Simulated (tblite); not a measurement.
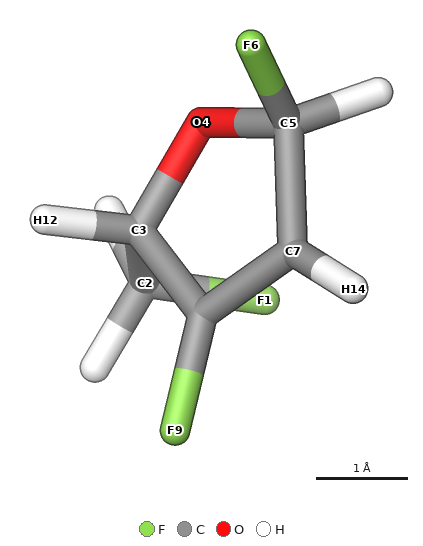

**Figure 1.** The starting structure (stick view, seen at a tilt; atoms are numbered from 1 in the order of the input).

## Geometry relaxation of C5H5F3O (part 1 of 3)

C5H5F3O, computed with GFN2-xTB geometry optimisation, gas phase (tblite 0.8.0).

### Input file
```
{"job": {"kind": "relax", "xc": "GFN2-xTB", "basis": "xTB"}, "charge": 0, "multiplicity": 1}
F      1.736900     0.156800    -1.331800
C      1.844700    -0.018800     0.029300
C      0.477300    -0.165300     0.644700
O     -0.146300    -1.244800     0.056600
C     -1.354800    -0.873000    -0.467300
F     -2.338700    -1.438900     0.323100
C     -1.425600     0.626500    -0.363000
C     -0.339400     1.046800     0.306900
F     -0.024000     2.303600     0.617600
H      2.348000    -1.002500     0.175100
H      2.399000     0.806200     0.476300
H      0.530500    -0.262600     1.728300
H     -1.529100    -1.220900    -1.492700
H     -2.179200     1.286400    -0.725000
```

The first line tells a small driver script what to run in tblite; the rest is the geometry in Å.

Run on 1 CPU thread, shared host.

Run as:
```bash
OMP_NUM_THREADS=1 python <driver script> task.json out
```

### The program's output
```
step      E/eV     max force
  0    -856.83795    2.032
  1    -856.92370    1.877
  2    -856.96410    0.575
  3    -856.98973    0.480
  4    -857.02994    0.303
  5    -857.03715    0.286
  6    -857.04551    0.226
  7    -857.04970    0.157
  8    -857.05338    0.140
  9    -857.05576    0.128
 10    -857.05780    0.109
 11    -857.05921    0.100
 12    -857.06018    0.077
 13    -857.06092    0.083
 14    -857.06158    0.065
 15    -857.06205    0.054
 16    -857.06233    0.037
 17    -857.06248    0.031
 18    -857.06260    0.031
 19    -857.06271    0.032
 20    -857.06280    0.026
 21    -857.06287    0.026
 22    -857.06294    0.024
 23    -857.06301    0.030
 24    -857.06310    0.033
 25    -857.06321    0.030
 26    -857.06336    0.031
 27    -857.06356    0.036
 28    -857.06379    0.038
 29    -857.06401    0.036
 30    -857.06418    0.035
 31    -857.06431    0.036
 32    -857.06443    0.036
 33    -857.06453    0.029
 34    -857.06461    0.020
 35    -857.06467    0.021
 36    -857.06471    0.018
 37    -857.06474    0.016
 38    -857.06477    0.014
 39    -857.06481    0.014
 40    -857.06485    0.017
 41    -857.06491    0.020
 42    -857.06497    0.025
 43    -857.06505    0.026
 44    -857.06515    0.026
 45    -857.06527    0.029
 46    -857.06537    0.020
 47    -857.06541    0.015
 48    -857.06543    0.016
 49    -857.06544    0.014
 50    -857.06546    0.011
 51    -857.06548    0.010
```

### Trajectory as extended XYZ (Å, eV, eV/Å), 52 frames, from step=0 to step=51
```
14
Properties=species:S:1:pos:R:3:forces:R:3 step=0 energy=-856.83795
F     1.7369    0.1568   -1.3318    0.0550   0.1960   0.4130
C     1.8447   -0.0188    0.0293    0.9940  -1.1140  -0.0630
C     0.4773   -0.1653    0.6447    0.6030   1.3870   0.5380
O    -0.1463   -1.2448    0.0566   -0.2920  -0.7390  -0.4320
C    -1.3548   -0.8730   -0.4673   -0.6440   0.7010  -0.0680
F    -2.3387   -1.4389    0.3231   -0.3300  -0.0890  -0.0680
C    -1.4256    0.6265   -0.3630    1.0100   0.8260   0.5520
C    -0.3394    1.0468    0.3069   -1.7610  -0.6200  -0.8020
F    -0.0240    2.3036    0.6176    0.1460  -0.5030   0.0620
H     2.3480   -1.0025    0.1751    0.1270   0.6070  -0.1400
H     2.3990    0.8062    0.4763    0.1350   0.0690  -0.2060
H     0.5305   -0.2626    1.7283    0.2790  -0.2090   0.3870
H    -1.5291   -1.2209   -1.4927    0.0630  -0.3190   0.0700
H    -2.1792    1.2864   -0.7250   -0.3870  -0.1930  -0.2430
14
Properties=species:S:1:pos:R:3:forces:R:3 step=1 energy=-856.92370
F     1.7377    0.1596   -1.3260    0.0900   0.1180   0.2800
C     1.8589   -0.0347    0.0284    0.3680   0.0020   0.0830
C     0.4859   -0.1455    0.6523    0.1720   0.2260   0.0200
O    -0.1505   -1.2554    0.0504   -0.1040   0.1650  -0.0820
C    -1.3640   -0.8629   -0.4683   -0.2700   0.2510   0.0600
F    -2.3434   -1.4402    0.3221   -0.2860   0.0790  -0.1350
C    -1.4112    0.6382   -0.3551   -1.6070  -0.0400  -0.9700
C    -0.3646    1.0380    0.2954    1.0020   0.5900   0.8070
F    -0.0219    2.2964    0.6185   -0.0140  -0.6760  -0.0400
H     2.3498   -0.9938    0.1731    0.3980  -0.0410  -0.0500
H     2.4010    0.8072    0.4734    0.1610  -0.0810  -0.2390
H     0.5345   -0.2656    1.7338    0.2430  -0.1150   0.2950
H    -1.5282   -1.2255   -1.4917    0.0060  -0.1830   0.0930
H    -2.1847    1.2836   -0.7284   -0.1590  -0.2960  -0.1220
14
Properties=species:S:1:pos:R:3:forces:R:3 step=2 energy=-856.96410
F     1.7390    0.1619   -1.3207    0.1110   0.0920   0.1630
C     1.8679   -0.0398    0.0291    0.0600   0.3080   0.1140
C     0.4908   -0.1364    0.6551    0.0330  -0.2340  -0.0320
O    -0.1531   -1.2568    0.0474   -0.0760   0.5680   0.0490
C    -1.3702   -0.8567   -0.4679   -0.1680   0.0540  -0.0160
F    -2.3483   -1.4396    0.3202   -0.2810   0.0960  -0.1120
C    -1.4258    0.6416   -0.3642    0.0150  -0.0020   0.0010
C    -0.3607    1.0422    0.3013   -0.2460  -0.1870  -0.0560
F    -0.0214    2.2860    0.6183    0.1120  -0.1470   0.0920
H     2.3551   -0.9915    0.1719    0.4850  -0.2660  -0.0100
H     2.4035    0.8065    0.4695    0.2300  -0.0600  -0.1880
H     0.5387   -0.2680    1.7391    0.2300  -0.0810   0.1640
H    -1.5278   -1.2291   -1.4903   -0.0160  -0.1490   0.1080
H    -2.1884    1.2792   -0.7310   -0.4890   0.0080  -0.2760
14
Properties=species:S:1:pos:R:3:forces:R:3 step=3 energy=-856.98973
F     1.7414    0.1646   -1.3156    0.1120   0.0940   0.0520
C     1.8734   -0.0377    0.0312    0.0030   0.0280   0.1050
C     0.4938   -0.1354    0.6561   -0.0670  -0.2050   0.0510
O    -0.1556   -1.2487    0.0467   -0.0770   0.3980   0.0450
C    -1.3760   -0.8527   -0.4680   -0.0890  -0.0040  -0.0150
F    -2.3552   -1.4379    0.3175   -0.2470   0.1070  -0.0960
C    -1.4313    0.6435   -0.3678    0.1460   0.0640   0.1120
C    -0.3640    1.0406    0.3026   -0.3310  -0.2870  -0.1510
F    -0.0193    2.2788    0.6197    0.1220   0.0210   0.1200
H     2.3653   -0.9944    0.1711    0.3730  -0.0960  -0.0160
H     2.4084    0.8053    0.4647    0.2990   0.0590  -0.0860
H     0.5444   -0.2704    1.7443    0.2030  -0.0520   0.0280
H    -1.5279   -1.2333   -1.4879   -0.0280  -0.1270   0.0880
H    -2.1981    1.2773   -0.7367   -0.4180  -0.0010  -0.2360
14
Properties=species:S:1:pos:R:3:forces:R:3 step=4 energy=-857.02994
F     1.7499    0.1735   -1.3032    0.1010   0.0340  -0.1170
C     1.8878   -0.0399    0.0385   -0.1020  -0.0890   0.0730
C     0.4984   -0.1341    0.6620   -0.1860  -0.1120   0.0610
O    -0.1639   -1.2253    0.0449   -0.0950  -0.1960   0.0380
C    -1.3915   -0.8429   -0.4683    0.0600  -0.0840  -0.0170
F    -2.3775   -1.4310    0.3088   -0.1360   0.1390  -0.0480
C    -1.4463    0.6513   -0.3763    0.1560   0.0690   0.1760
C    -0.3764    1.0315    0.3040   -0.1710  -0.0200  -0.1130
F    -0.0115    2.2622    0.6261    0.0490   0.1540   0.1100
H     2.3966   -0.9989    0.1684    0.1450   0.1200  -0.0050
H     2.4287    0.8062    0.4526    0.2810   0.0850   0.0750
H     0.5629   -0.2773    1.7557    0.1000   0.0090  -0.1750
H    -1.5288   -1.2465   -1.4804   -0.0490  -0.0580   0.0300
H    -2.2290    1.2707   -0.7549   -0.1510  -0.0530  -0.0880
14
Properties=species:S:1:pos:R:3:forces:R:3 step=5 energy=-857.03715
F     1.7533    0.1759   -1.3020    0.0910   0.0090  -0.0710
C     1.8896   -0.0409    0.0413   -0.0570  -0.0280   0.0230
C     0.4968   -0.1355    0.6639   -0.1350  -0.0540  -0.0270
O    -0.1673   -1.2233    0.0451   -0.0790  -0.2690   0.0580
C    -1.3942   -0.8418   -0.4686    0.0480  -0.0590  -0.0030
F    -2.3846   -1.4273    0.3061   -0.1080   0.1380  -0.0360
C    -1.4493    0.6537   -0.3767    0.0380   0.0410   0.0900
C    -0.3799    1.0306    0.3038   -0.0460   0.0510  -0.0320
F    -0.0093    2.2600    0.6290    0.0190   0.1290   0.0930
H     2.4060   -0.9983    0.1677    0.0760   0.1570   0.0000
H     2.4373    0.8072    0.4509    0.1900   0.0110   0.0740
H     0.5686   -0.2788    1.7558    0.0600   0.0070  -0.1440
H    -1.5298   -1.2503   -1.4782   -0.0510  -0.0400   0.0050
H    -2.2379    1.2682   -0.7602   -0.0450  -0.0930  -0.0310
14
Properties=species:S:1:pos:R:3:forces:R:3 step=6 energy=-857.04551
F     1.7596    0.1789   -1.3015    0.0770  -0.0130   0.0090
C     1.8907   -0.0411    0.0448    0.0240   0.0660  -0.0580
C     0.4924   -0.1383    0.6644    0.0090   0.0050  -0.1280
O    -0.1730   -1.2270    0.0470   -0.0490  -0.1990   0.0960
C    -1.3965   -0.8416   -0.4688   -0.0090  -0.0160   0.0120
F    -2.3955   -1.4196    0.3021   -0.0760   0.1240  -0.0180
C    -1.4530    0.6570   -0.3760   -0.0750  -0.0370  -0.0340
C    -0.3842    1.0314    0.3036    0.0960   0.1060   0.0650
F    -0.0064    2.2599    0.6345   -0.0280   0.0320   0.0580
H     2.4189   -0.9944    0.1670   -0.0110   0.1630   0.0110
H     2.4512    0.8078    0.4502    0.0250  -0.0930   0.0560
H     0.5765   -0.2804    1.7532    0.0020  -0.0020  -0.0780
H    -1.5321   -1.2558   -1.4756   -0.0480  -0.0120  -0.0230
H    -2.2491    1.2627   -0.7669    0.0620  -0.1250   0.0320
14
Properties=species:S:1:pos:R:3:forces:R:3 step=7 energy=-857.04970
F     1.7641    0.1800   -1.3017    0.0690  -0.0060   0.0190
C     1.8910   -0.0399    0.0454    0.0520   0.0850  -0.0840
C     0.4899   -0.1403    0.6624    0.0880   0.0320  -0.1260
O    -0.1767   -1.2328    0.0499   -0.0340  -0.0690   0.1030
C    -1.3974   -0.8424   -0.4689   -0.0400   0.0010   0.0150
F    -2.4022   -1.4133    0.2998   -0.0670   0.1020  -0.0060
C    -1.4544    0.6579   -0.3750   -0.0610  -0.0650  -0.0700
C    -0.3855    1.0333    0.3039    0.1100   0.0580   0.0690
F    -0.0054    2.2613    0.6384   -0.0470  -0.0270   0.0380
H     2.4248   -0.9893    0.1669   -0.0330   0.1180   0.0180
H     2.4587    0.8065    0.4513   -0.0580  -0.1080   0.0460
H     0.5803   -0.2811    1.7498   -0.0200  -0.0060  -0.0450
H    -1.5343   -1.2585   -1.4749   -0.0400   0.0040  -0.0250
H    -2.2536    1.2580   -0.7697    0.0820  -0.1180   0.0480
14
Properties=species:S:1:pos:R:3:forces:R:3 step=8 energy=-857.05338
F     1.7696    0.1809   -1.3023    0.0630   0.0190  -0.0150
C     1.8916   -0.0374    0.0443    0.0480   0.0570  -0.0790
C     0.4890   -0.1419    0.6583    0.1150   0.0430  -0.0670
O    -0.1807   -1.2393    0.0548   -0.0220   0.0710   0.0830
C    -1.3985   -0.8436   -0.4686   -0.0500   0.0090   0.0150
F    -2.4093   -1.4056    0.2978   -0.0650   0.0700   0.0050
C    -1.4548    0.6573   -0.3743    0.0170  -0.0670  -0.0630
C    -0.3856    1.0354    0.3044    0.0680  -0.0260   0.0260
F    -0.0056    2.2630    0.6428   -0.0570  -0.0720   0.0220
H     2.4290   -0.9824    0.1673   -0.0250   0.0340   0.0220
H     2.4642    0.8036    0.4538   -0.1020  -0.0650   0.0420
H     0.5831   -0.2816    1.7451   -0.0210  -0.0040  -0.0220
H    -1.5370   -1.2606   -1.4747   -0.0280   0.0150  -0.0120
H    -2.2558    1.2518   -0.7710    0.0580  -0.0830   0.0440
14
Properties=species:S:1:pos:R:3:forces:R:3 step=9 energy=-857.05576
F     1.7743    0.1818   -1.3034    0.0610   0.0400  -0.0550
C     1.8926   -0.0352    0.0421    0.0260   0.0090  -0.0550
C     0.4904   -0.1421    0.6547    0.0780   0.0330  -0.0060
O    -0.1837   -1.2426    0.0594   -0.0140   0.1180   0.0480
C    -1.3998   -0.8444   -0.4683   -0.0330   0.0070   0.0110
F    -2.4149   -1.3994    0.2968   -0.0610   0.0450   0.0120
C    -1.4538    0.6558   -0.3745    0.0750  -0.0440  -0.0380
C    -0.3848    1.0359    0.3048    0.0190  -0.0760  -0.0210
F    -0.0068    2.2631    0.6461   -0.0540  -0.0750   0.0160
H     2.4310   -0.9772    0.1680   -0.0040  -0.0350   0.0170
H     2.4658    0.8009    0.4564   -0.0980   0.0010   0.0410
H     0.5843   -0.2819    1.7414   -0.0040   0.0030  -0.0090
H    -1.5394   -1.2615   -1.4749   -0.0160   0.0160   0.0080
H    -2.2559    1.2463   -0.7708    0.0230  -0.0440   0.0300
14
Properties=species:S:1:pos:R:3:forces:R:3 step=10 energy=-857.05780
F     1.7796    0.1834   -1.3055    0.0600   0.0530  -0.0740
C     1.8940   -0.0334    0.0392    0.0050  -0.0370  -0.0240
C     0.4929   -0.1415    0.6516    0.0120   0.0060   0.0380
O    -0.1865   -1.2433    0.0643   -0.0060   0.0870   0.0060
C    -1.4016   -0.8448   -0.4677   -0.0040   0.0020   0.0080
F    -2.4209   -1.3932    0.2961   -0.0470   0.0260   0.0150
C    -1.4518    0.6537   -0.3757    0.0930  -0.0090  -0.0170
C    -0.3835    1.0350    0.3048   -0.0200  -0.0810  -0.0540
F    -0.0090    2.2616    0.6492   -0.0420  -0.0500   0.0140
H     2.4326   -0.9734    0.1690    0.0140  -0.0800   0.0040
H     2.4652    0.7987    0.4596   -0.0740   0.0610   0.0370
H     0.5853   -0.2821    1.7380    0.0220   0.0150   0.0050
H    -1.5416   -1.2620   -1.4748   -0.0050   0.0090   0.0270
H    -2.2555    1.2408   -0.7701   -0.0080  -0.0020   0.0150
14
Properties=species:S:1:pos:R:3:forces:R:3 step=11 energy=-857.05921
F     1.7845    0.1856   -1.3080    0.0570   0.0480  -0.0530
C     1.8955   -0.0327    0.0366   -0.0040  -0.0520   0.0010
C     0.4951   -0.1408    0.6499   -0.0330  -0.0220   0.0400
O    -0.1886   -1.2421    0.0677   -0.0010   0.0120  -0.0210
C    -1.4031   -0.8449   -0.4671    0.0160  -0.0030   0.0060
F    -2.4262   -1.3882    0.2959   -0.0250   0.0180   0.0130
C    -1.4496    0.6521   -0.3774    0.0610   0.0150  -0.0120
C    -0.3824    1.0332    0.3042   -0.0270  -0.0460  -0.0550
F    -0.0113    2.2592    0.6516   -0.0280  -0.0150   0.0160
H     2.4341   -0.9723    0.1696    0.0160  -0.0830  -0.0130
H     2.4634    0.7982    0.4623   -0.0550   0.0800   0.0250
H     0.5867   -0.2820    1.7361    0.0420   0.0240   0.0150
H    -1.5433   -1.2623   -1.4742    0.0020  -0.0020   0.0350
H    -2.2554    1.2366   -0.7693   -0.0210   0.0260   0.0050
14
Properties=species:S:1:pos:R:3:forces:R:3 step=12 energy=-857.06018
F     1.7891    0.1881   -1.3104    0.0510   0.0320  -0.0090
C     1.8967   -0.0331    0.0348   -0.0030  -0.0400   0.0150
C     0.4963   -0.1406    0.6494   -0.0410  -0.0400   0.0160
O    -0.1901   -1.2411    0.0697    0.0020  -0.0550  -0.0270
C    -1.4041   -0.8448   -0.4665    0.0190  -0.0060   0.0040
F    -2.4305   -1.3844    0.2959   -0.0010   0.0180   0.0100
C    -1.4478    0.6512   -0.3794    0.0090   0.0220  -0.0180
C    -0.3818    1.0314    0.3032   -0.0130  -0.0010  -0.0330
F    -0.0135    2.2569    0.6536   -0.0160   0.0130   0.0160
H     2.4357   -0.9731    0.1697    0.0060  -0.0550  -0.0280
H     2.4609    0.7992    0.4644   -0.0470   0.0600   0.0080
H     0.5885   -0.2815    1.7353    0.0480   0.0280   0.0190
H    -1.5444   -1.2627   -1.4731    0.0040  -0.0150   0.0290
H    -2.2558    1.2341   -0.7688   -0.0180   0.0390   0.0000
14
Properties=species:S:1:pos:R:3:forces:R:3 step=13 energy=-857.06092
F     1.7935    0.1905   -1.3121    0.0420   0.0140   0.0330
C     1.8977   -0.0340    0.0338   -0.0010  -0.0160   0.0200
C     0.4965   -0.1412    0.6492   -0.0240  -0.0410  -0.0130
O    -0.1912   -1.2412    0.0706    0.0020  -0.0810  -0.0190
C    -1.4046   -0.8448   -0.4660    0.0100  -0.0060   0.0010
F    -2.4336   -1.3813    0.2960    0.0170   0.0190   0.0090
C    -1.4465    0.6509   -0.3814   -0.0320   0.0170  -0.0220
C    -0.3814    1.0301    0.3020    0.0060   0.0270  -0.0050
F    -0.0154    2.2553    0.6554   -0.0060   0.0240   0.0130
H     2.4370   -0.9748    0.1693   -0.0060  -0.0180  -0.0360
H     2.4581    0.8009    0.4661   -0.0460   0.0230  -0.0040
H     0.5909   -0.2807    1.7352    0.0430   0.0260   0.0120
H    -1.5452   -1.2633   -1.4717    0.0030  -0.0260   0.0150
H    -2.2565    1.2330   -0.7684   -0.0080   0.0400  -0.0020
14
Properties=species:S:1:pos:R:3:forces:R:3 step=14 energy=-857.06158
F     1.7983    0.1930   -1.3131    0.0280  -0.0020   0.0590
C     1.8985   -0.0350    0.0332   -0.0010   0.0060   0.0190
C     0.4963   -0.1427    0.6487    0.0010  -0.0280  -0.0330
O    -0.1922   -1.2428    0.0712    0.0000  -0.0640  -0.0050
C    -1.4048   -0.8450   -0.4656   -0.0030  -0.0050  -0.0040
F    -2.4361   -1.3780    0.2964    0.0280   0.0180   0.0110
C    -1.4457    0.6510   -0.3835   -0.0490   0.0070  -0.0170
C    -0.3811    1.0293    0.3006    0.0170   0.0330   0.0180
F    -0.0172    2.2544    0.6572    0.0010   0.0180   0.0070
H     2.4381   -0.9767    0.1681   -0.0130   0.0160  -0.0360
H     2.4546    0.8029    0.4675   -0.0410  -0.0150  -0.0090
H     0.5938   -0.2794    1.7353    0.0290   0.0180  -0.0030
H    -1.5458   -1.2644   -1.4702    0.0000  -0.0360  -0.0020
H    -2.2573    1.2329   -0.7681    0.0030   0.0350  -0.0040
14
Properties=species:S:1:pos:R:3:forces:R:3 step=15 energy=-857.06205
F     1.8025    0.1948   -1.3129    0.0140  -0.0070   0.0520
C     1.8988   -0.0358    0.0332   -0.0050   0.0150   0.0130
C     0.4960   -0.1444    0.6479    0.0150  -0.0060  -0.0320
O    -0.1929   -1.2451    0.0715   -0.0030  -0.0200   0.0070
C    -1.4049   -0.8454   -0.4654   -0.0120  -0.0020  -0.0090
F    -2.4375   -1.3752    0.2969    0.0270   0.0120   0.0150
C    -1.4454    0.6512   -0.3850   -0.0360   0.0000  -0.0060
C    -0.3809    1.0291    0.2997    0.0130   0.0160   0.0230
F    -0.0186    2.2542    0.6588    0.0060   0.0010   0.0010
H     2.4385   -0.9779    0.1665   -0.0110   0.0300  -0.0270
H     2.4512    0.8043    0.4686   -0.0290  -0.0330  -0.0010
H     0.5966   -0.2780    1.7351    0.0140   0.0090  -0.0180
H    -1.5463   -1.2659   -1.4690   -0.0030  -0.0390  -0.0130
H    -2.2578    1.2336   -0.7680    0.0110   0.0260  -0.0050
14
Properties=species:S:1:pos:R:3:forces:R:3 step=16 energy=-857.06233
F     1.8052    0.1958   -1.3121    0.0030  -0.0030   0.0240
C     1.8988   -0.0361    0.0334   -0.0080   0.0100   0.0060
C     0.4959   -0.1456    0.6469    0.0110   0.0090  -0.0170
O    -0.1934   -1.2470    0.0718   -0.0060   0.0170   0.0070
C    -1.4051   -0.8457   -0.4654   -0.0120   0.0000  -0.0110
F    -2.4377   -1.3733    0.2976    0.0180   0.0040   0.0180
C    -1.4455    0.6513   -0.3857   -0.0120  -0.0030   0.0040
C    -0.3807    1.0291    0.2993    0.0000  -0.0040   0.0140
F    -0.0193    2.2543    0.6597    0.0080  -0.0120  -0.0020
H     2.4385   -0.9780    0.1652   -0.0020   0.0240  -0.0140
H     2.4487    0.8046    0.4693   -0.0130  -0.0280   0.0130
H     0.5984   -0.2770    1.7344    0.0040   0.0010  -0.0230
H    -1.5466   -1.2675   -1.4686   -0.0040  -0.0350  -0.0120
H    -2.2578    1.2345   -0.7679    0.0140   0.0180  -0.0050
```
